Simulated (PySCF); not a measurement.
**C$_{4}$H$_{7}$Cl$_{2}$NSi: density, localisation and related maps**

The calculation's input:

```
{"job": {"kind": "uv", "xc": "PBE0", "basis": "def2-SVPD", "nstates": 8, "ntriplets": 3}, "charge": 0, "multiplicity": 1}
C      1.178173    -1.647324     1.354963
C      0.012506    -1.545228     0.735720
Si    -0.445675    -0.200445    -0.494542
N      0.870370     0.901740    -0.517229
C      1.647114     1.364396    -1.377663
C     -1.825213     0.898721     0.288371
Cl    -2.316472     2.175418    -0.843439
Cl    -3.226439    -0.112223     0.680753
H      1.393302    -2.440829     2.054457
H      1.968150    -0.933821     1.188201
H     -0.748696    -2.287984     0.937660
H     -1.014431    -0.749705    -1.728487
H      1.625340     1.109995    -2.438960
H      2.409659     2.076048    -1.070884
H     -1.532102     1.399230     1.209167
```

Run with:

```sh
OMP_NUM_THREADS=1 python probes_run.py task.json out
```

Geometry: GFN2-xTB.

Theory: PBE0/def2-SVPD, SCF density, gas phase in PySCF.

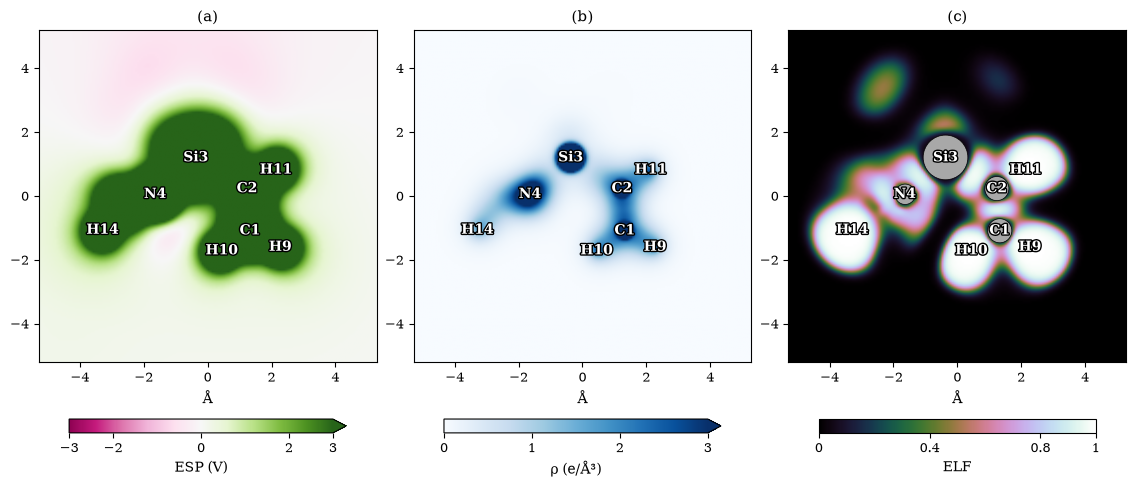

Figure 1. (a) electrostatic potential; (b) total electron density; (c) ELF on the plane of atoms C1, C2 and H11. Grey discs cover the atomic cores in the ELF map.

### What do the fields say about this system?

The plane passes through C, Si, N and H nuclei. C–C (1.32 Å): the density is about 2.3 e/Å³ at the midpoint; the ELF peaks at about 0.90 between the atoms; a short, multiple covalent bond. Si–N (1.72 Å): the density is about 1.1 e/Å³ at the midpoint; the ELF peaks at about 0.90 between the atoms: a polar covalent bond. C–Si (1.88 Å): ρ at the midpoint is about 0.96 e/Å³; the ELF peaks at about 0.95 between the atoms, as expected for a shared electron pair. C–H (1.08 Å): the density is about 2 e/Å³ at the midpoint; the ELF climbs to about 1 towards the hydrogen, as it does in any bond to H (a covalent bond by its length). In this plane, outside the dense part of the molecule, the potential is most negative (−0.6 V) near Cl7, which lies off the plane.

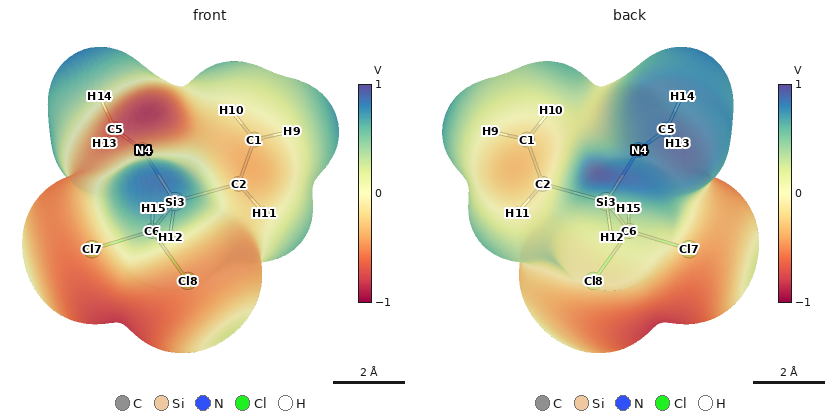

Figure 2. The electrostatic potential painted on the density surface at 0.001 e/bohr³, seen from the front and from behind; red is negative and blue positive.

### Describe the electrostatic potential map.

The most negative region (about −0.8 V, or −18 kcal/mol for a unit charge) lies over N4, Cl7 and Cl8, the most positive (about +0.9 V, or +21 kcal/mol for a unit charge) over Si3, H13 and H15. Cl7 shows a σ-hole: about +0.2 V at the tip opposite its bond, against about −0.5 V, or −12 kcal/mol for a unit charge on its flanks. Cl8 shows a σ-hole: about +0.2 V at the tip opposite its bond, against about −0.4 V, or −9 kcal/mol for a unit charge on its flanks.

### What dipole moment does the calculation give?

Its dipole moment is 3.06 D.

Cost: the TDDFT PBE0/def2-SVPD run behind this (15 atoms in its input) needed 2.2 min on one thread of Intel Xeon at 2.5 GHz, with a peak memory of 1 GiB. The host was shared with other jobs, which can slow a run.
